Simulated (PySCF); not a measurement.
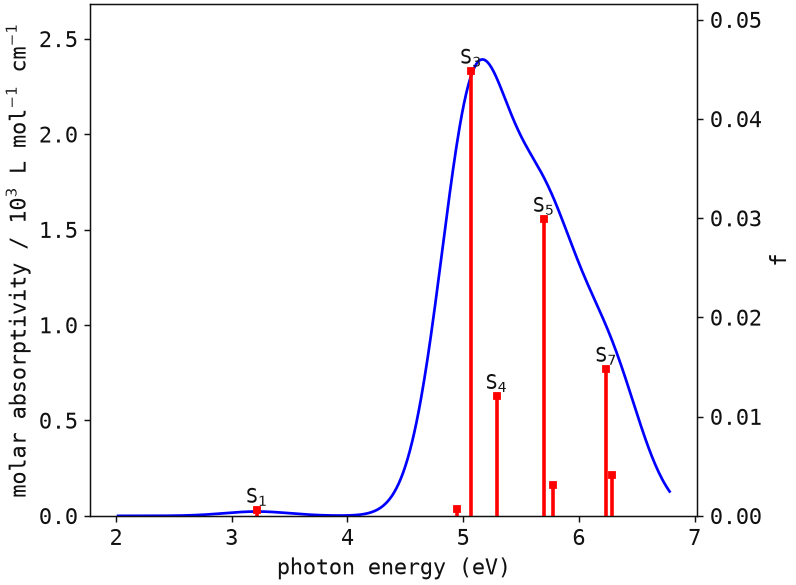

Vertical TDDFT excitations, B3LYP/def2-SVPD with PySCF, at a GFN2-xTB geometry (no frequency check), gas phase. Only the first 8 singlet excitations are included; each is broadened by a Gaussian of 1/e half-width 0.40 eV. Sticks give oscillator strengths (right axis).

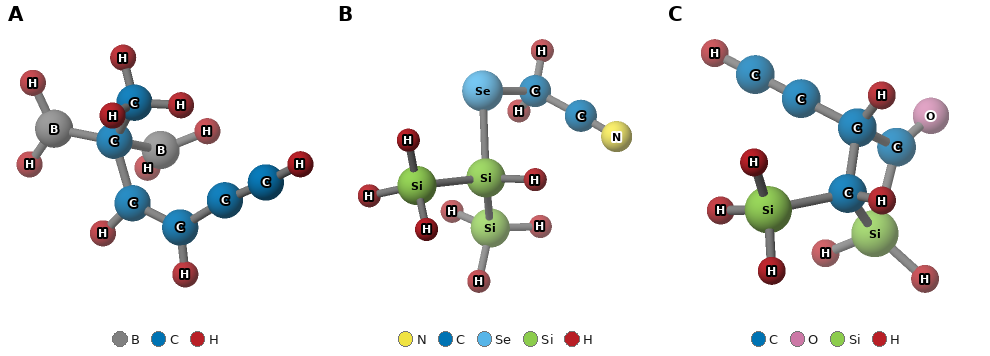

Question: Which molecule gives this spectrum? Choose among the lettered structures.

Answer: Structure C, C₅H₈OSi₂, SMILES C#C[C@@H]1C(=O)[SiH2][C@@H]1[SiH3]. Its lowest singlet lies at 3.22 eV (f = 0.001) and the brightest of those computed is S3 at 5.07 eV (245 nm), f = 0.045, mainly HOMO → LUMO+1 (97 %).

Note: the tight-binding geometry is rougher than a DFT one and adds to the error; core orbitals are frozen in the response.

Time and hardware: 3 timed runs behind this (TDDFT B3LYP/def2-SVPD; inputs of 16 to 18 atoms) took 59 s to 1.9 min of wall time each, on one thread of Arm Neoverse V1. The hosts were shared with other jobs, which can slow a run.
